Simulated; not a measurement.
C2H8FIn: several calculations on one system

Part 1: Relaxation

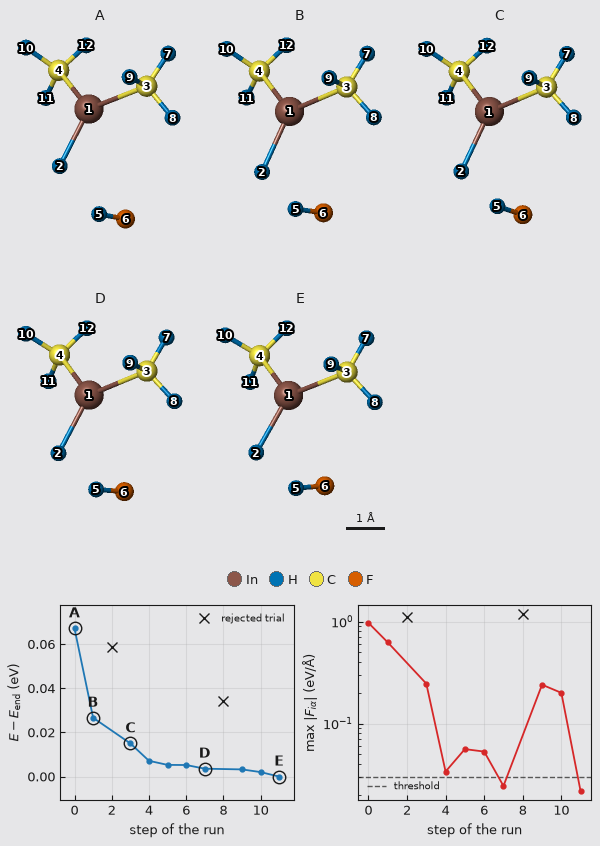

Frames of a relaxation of C$_{2}$H$_{8}$FIn, marked on the history of the run. Style: ball-and-stick. Shown from a free direction.

The run was meant to prepare an end point of a later path (reaction) calculation, from a guessed geometry; whether the relaxed structure still is that end point isn't judged here.

These are results of an electronic-structure code, UKS PBE0-D4/def2-mTZVP, not measurements.

Input file:
```yaml
crystal:
  periodic: [false, false, false]
  atoms:
    - { symbol: In, position_ang: [-0.061095, 0.287551, 0.254003] }
    - { symbol: H, position_ang: [1.167992, 0.715226, 1.412941] }
    - { symbol: C, position_ang: [0.019855, 1.400481, -1.58988] }
    - { symbol: C, position_ang: [-1.485345, -1.179887, 0.931431] }
    - { symbol: H, position_ang: [2.574326, -0.525188, 1.016253] }
    - { symbol: F, position_ang: [2.846424, -1.22955, 0.499567] }
    - { symbol: H, position_ang: [-0.656525, 1.014275, -2.351742] }
    - { symbol: H, position_ang: [1.040725, 1.375716, -1.974289] }
    - { symbol: H, position_ang: [-0.23355, 2.446925, -1.398795] }
    - { symbol: H, position_ang: [-2.288921, -0.693545, 1.491376] }
    - { symbol: H, position_ang: [-0.989504, -1.879922, 1.603666] }
    - { symbol: H, position_ang: [-1.934481, -1.732082, 0.105569] }
magnetization:
  spin_polarized: true
basis:
  gaussian: { orbitals: def2-mTZVP }
hamiltonian:
  xc: pbe0
  dispersion: d4
relax:
  f_tol: 0.03
  max_steps: 50
```

Command:
```bash
dft run input.yaml --threads 4 --pin off --max-ram 5120MiB --backend cpu --events-out ev --progress --plain --runs-dir out
```

Q: What happens along the run?

A: After 9 accepted moves (11 points after the start) the energy has fallen by 0.067 eV. The largest force component goes from 0.97 to 0.022 eV/Å. The line search rejected the trial steps at points 2, 8 of the run, counted from 0. The forces were under the threshold at step 7 (counted from 0), but the run went on from there. The largest move after the best rigid fit is that of F6, 0.45 Å. By element the largest moves are F 0.45 Å, H 0.27 Å, In 0.09 Å, C 0.09 Å. Among the contacts that change: In1–F6 3.289 → 2.777 Å, In1–H5 2.861 → 2.509 Å, In1–H2 1.743 → 1.792 Å, H5–F6 0.915 → 0.946 Å. Cost: 64 s on 4 threads of Arm Neoverse N1 (shared host), peak memory 0.38 GiB. From step 0 to 1: F6 moves most (0.20 Å), energy −0.040 eV. From step 1 to 3: H5 moves most (0.09 Å), energy −0.012 eV. From step 3 to 7: F6 moves most (0.18 Å), energy −0.011 eV. From step 7 to 11: F6 moves most (0.16 Å), energy −0.004 eV.

Part 2: Relaxation

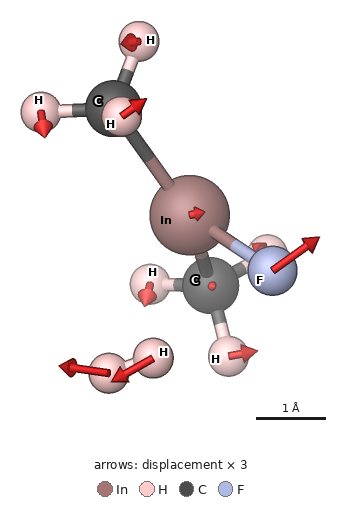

A relaxation of C2H8FIn. The starting structure is drawn; red arrows show the displacements, magnified 3 times. The two geometries are superimposed by the best rigid fit.

A ball-and-stick model, seen from a free direction.

The run was meant to prepare an end point of a later path (reaction) calculation, from a guessed geometry; whether the relaxed structure still is that end point isn't judged here.

All numbers below come from an electronic-structure code, UKS PBE0-D4/def2-mTZVP.

The input:
```yaml
crystal:
  periodic: [false, false, false]
  atoms:
    - { symbol: In, position_ang: [-0.047399, -0.277747, -0.308834] }
    - { symbol: H, position_ang: [1.852022, 0.723921, 1.829793] }
    - { symbol: C, position_ang: [0.164328, 1.377073, -1.641778] }
    - { symbol: C, position_ang: [-1.413776, -1.304057, 0.972677] }
    - { symbol: H, position_ang: [2.034842, 0.2022, 1.407198] }
    - { symbol: F, position_ang: [1.706997, -1.223202, -0.216295] }
    - { symbol: H, position_ang: [-0.32084, 1.175307, -2.598408] }
    - { symbol: H, position_ang: [1.228734, 1.535852, -1.81278] }
    - { symbol: H, position_ang: [-0.273987, 2.285684, -1.226501] }
    - { symbol: H, position_ang: [-2.194777, -0.647792, 1.357112] }
    - { symbol: H, position_ang: [-0.845856, -1.72187, 1.804052] }
    - { symbol: H, position_ang: [-1.890387, -2.125368, 0.433864] }
magnetization:
  spin_polarized: true
basis:
  gaussian: { orbitals: def2-mTZVP }
hamiltonian:
  xc: pbe0
  dispersion: d4
relax:
  f_tol: 0.03
  max_steps: 50
```

Command:
```bash
dft run input.yaml --threads 4 --pin off --max-ram 5120MiB --backend cpu --events-out ev --progress --plain --runs-dir out
```

### What did the optimiser do to the structure, and how much energy did it gain?

The atom that moves furthest after the best rigid fit is H2 (0.30 Å). Largest moves by element: H 0.30 Å, F 0.29 Å, In 0.08 Å, C 0.04 Å. Some distances before and after: H2–H5 0.696 → 0.748 Å, In1–F6 1.995 → 2.000 Å. The energy falls by 1.93 kcal/mol in 8 geometry steps. Largest force component: 1.7 eV/Å at the start, 0.012 eV/Å at the end.

Part 3: Path

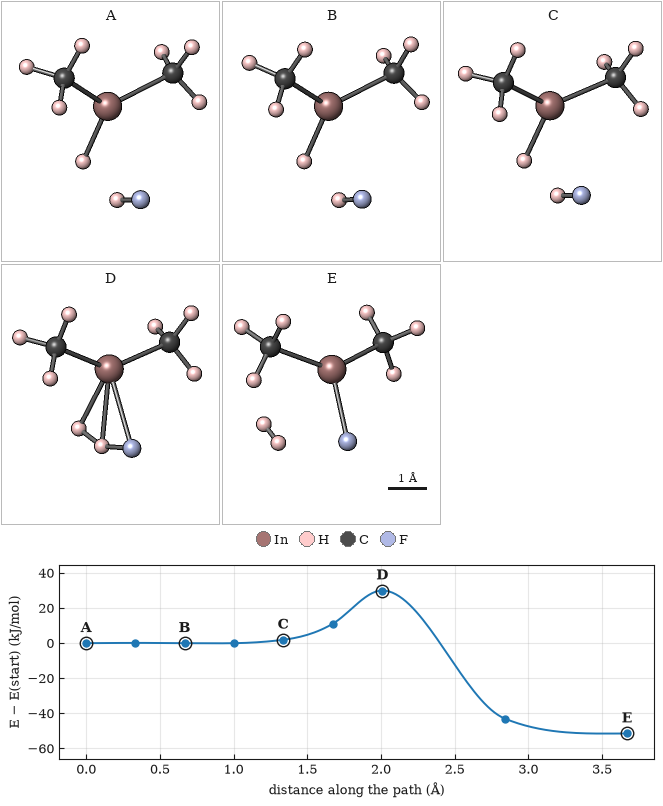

NEB run on C2H8FIn. Images are numbered from 0 (start) to 8 (end). Frames A to E are images 0, 2, 4, 6, 8. Style: ball-and-stick. Shown from a free direction.

Level of theory: UKS PBE0-D4/def2-mTZVP. Run with 7 movable images; climbing image; force threshold 0.05 eV/Å; iteration limit 60; starting path through a guess of the saddle point.

**Describe the mechanism and the energy profile.**

Breaking: F–H (0.95 → 2.71 Å), H–In (1.79 → 3.07 Å). Forming: H–H (1.68 → 0.75 Å), F–In (2.78 → 2.00 Å). The highest point, image 6, lies 30.0 kJ/mol above the start and 81.5 kJ/mol above the end; the end is at −51.5 kJ/mol relative to the start. The band is converged.

The run took 30 min on 4 threads of Arm Neoverse N1 (shared host), peak memory 0.41 GiB.
